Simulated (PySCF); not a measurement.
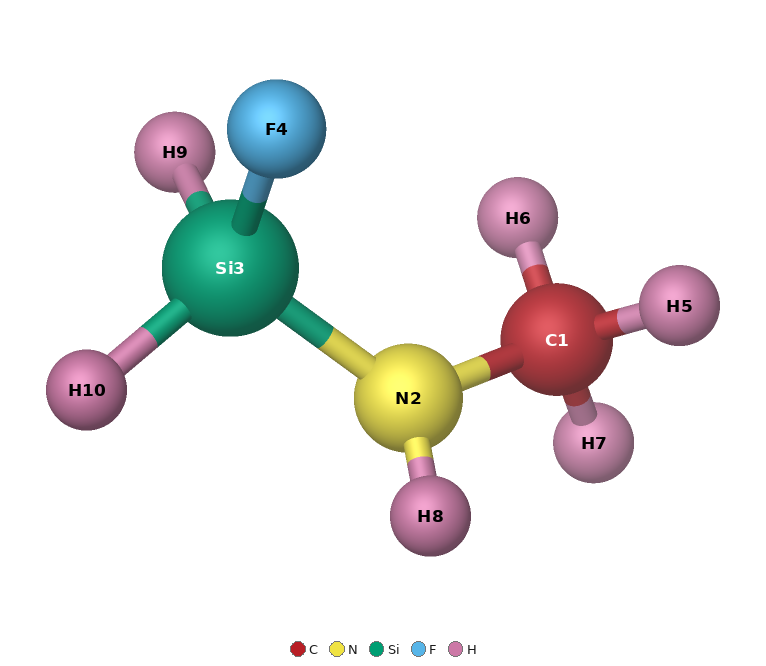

Computed geometry: PBE0-D3(BJ)/def2-SVP optimisation. No frequency run is at hand to confirm it as a minimum. Method: delta-SCF UKS SCAN, pcX-1 on the ionised atom, pcseg-1 elsewhere, spin-free X2C (PySCF 2.14.0).

Give the core-electron binding energies (to vacuum; p and d levels without spin–orbit splitting) of C1 1s, N2 1s, Si3 1s, Si3 2p, F4 1s.

| atom | level | binding energy (eV) |
| --- | --- | --- |
| C1 | 1s | 292.0 |
| N2 | 1s | 405.0 |
| Si3 | 1s | 1848.1 |
| Si3 | 2p | 108.4 |
| F4 | 1s | 692.0 |

Cost: the PySCF run behind this (10 atoms in its input) needed 15 s (wall time) on one thread of Arm Neoverse V2, with a peak memory of 0.47 GiB. The host was shared, so the time is rough.
